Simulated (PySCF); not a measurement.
# C₄H₁₁ClO₂SSi: what the fields show

The calculation's input:

```
{"job": {"kind": "nmr", "xc": "PBE0", "basis": "pcSseg-1"}, "charge": 0, "multiplicity": 1}
C     -0.909366     1.835320     0.388548
C     -0.733827     0.340028     0.486218
C      0.696716    -0.138179     0.632490
C      0.735115    -1.557243     1.198901
Si     1.705903    -0.054680    -1.003424
S     -1.346490    -0.346071    -1.082180
O     -0.795473     0.363771    -2.194278
O     -1.309840    -1.772604    -1.111066
Cl    -3.328306     0.155547    -1.023139
H     -1.963198     2.094361     0.307332
H     -0.391101     2.210594    -0.490421
H     -0.500857     2.323678     1.271685
H     -1.393353    -0.097493     1.239099
H      1.176480     0.522469     1.365467
H      0.256477    -1.601999     2.178104
H      1.764830    -1.889172     1.310249
H      0.221743    -2.248482     0.535661
H      3.083339    -0.250365    -0.521798
H      1.387069    -1.157182    -1.895864
H      1.638994     1.278380    -1.594619
```

Launched as:

```sh
OMP_NUM_THREADS=1 python probes_run.py task.json out
```

Geometry: GFN2-xTB.

Theory: PBE0/pcSseg-1, SCF density, gas phase, non-relativistic in PySCF 2.14.0.

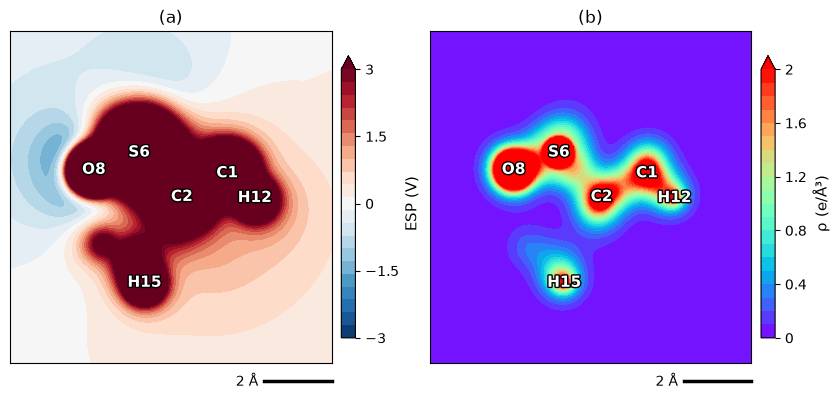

Figure 1. (a) electrostatic potential; (b) total electron density on the plane of atoms C2, C1 and H12.

### Describe what can be read from this map.

- The section cuts through C, S, O and H sites.
- S–O (1.43 Å): the density is about 2.3 e/Å³ at the midpoint.
- C–C (1.51 Å): the density is about 1.7 e/Å³ at the midpoint.
- C–S (1.82 Å): the density is about 1.4 e/Å³ at the midpoint.
- C–H (1.09 Å): ρ at the midpoint is about 2 e/Å³.
- In this plane, outside the dense part of the molecule, the potential is most negative (−1.4 V) near O8.

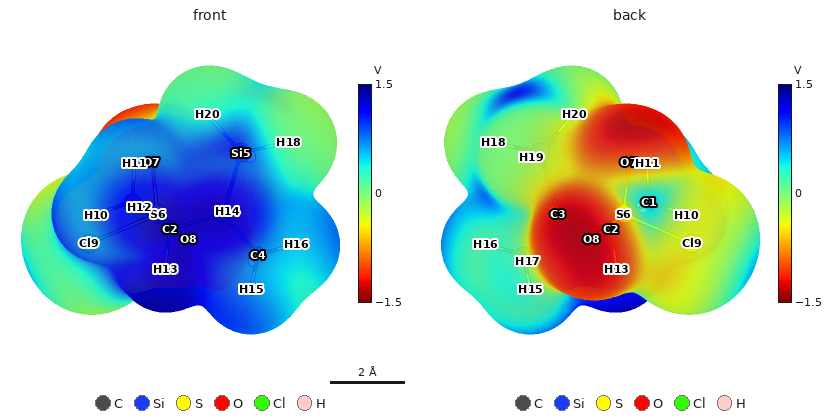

Figure 2. The molecular electrostatic potential painted on the density surface at 0.002 e/bohr³, seen from the front and from behind; the colour scale runs from red (negative) to blue (positive).

### Where is the surface potential most negative and most positive?

The most negative region (about −1.3 V) lies over O7 and O8, the most positive (about +1.4 V) over H13. Cl9 shows a σ-hole: about +0.6 V at the tip opposite its bond, against about −0.1 V on its flanks.

### What dipole moment does the calculation give?

Its dipole moment is 4.11 D.

Cost: the PBE0/pcSseg-1 NMR shielding run behind this (20 atoms in its input) needed 54 s of wall time on one thread (processor not recorded).
